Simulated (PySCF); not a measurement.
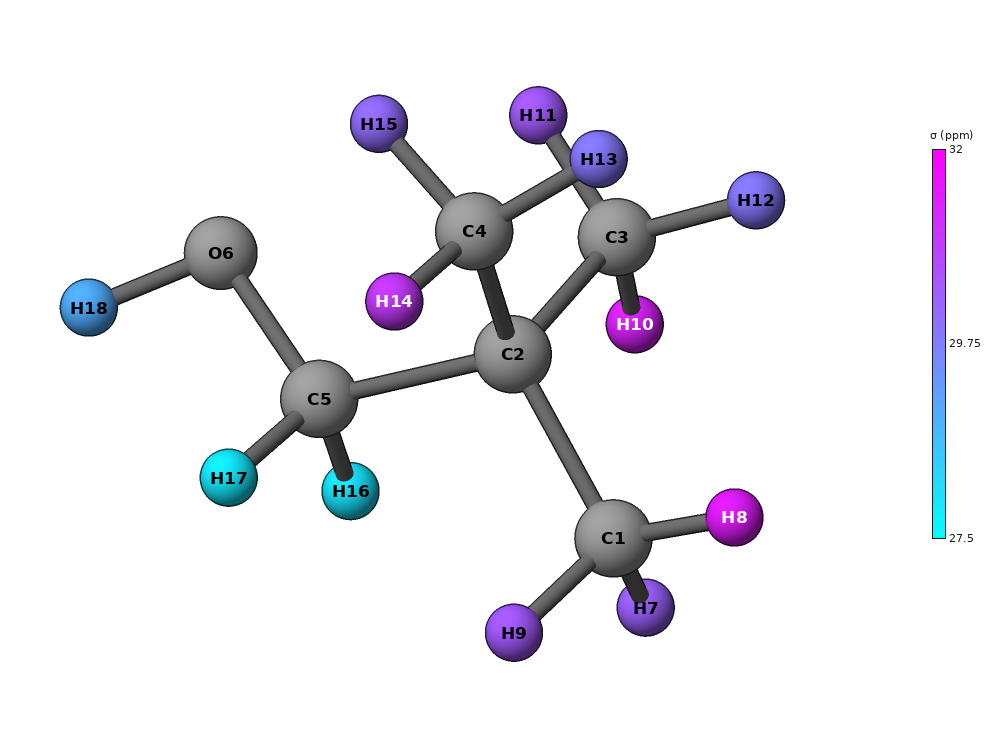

Atoms are coloured by their isotropic NMR shieldings (H only, the others grey). Geometry: a distorted geometry made from a computed GFN2-xTB structure, not a minimum. Method: GIAO PBE0/pcSseg-1 NMR shielding, non-relativistic, gas phase (PySCF 2.14.0).

List the isotropic NMR shieldings of the H atoms.

```
atom  σ (ppm)
  H7    30.26
  H8    31.50
  H9    30.40
 H10    31.39
 H11    30.39
 H12    29.87
 H13    29.87
 H14    30.97
 H15    30.10
 H16    27.95
 H17    27.87
 H18    28.94
```

Cost: the PBE0/pcSseg-1 NMR shielding run behind this (18 atoms in its input) needed 22 s on one thread (processor not recorded).
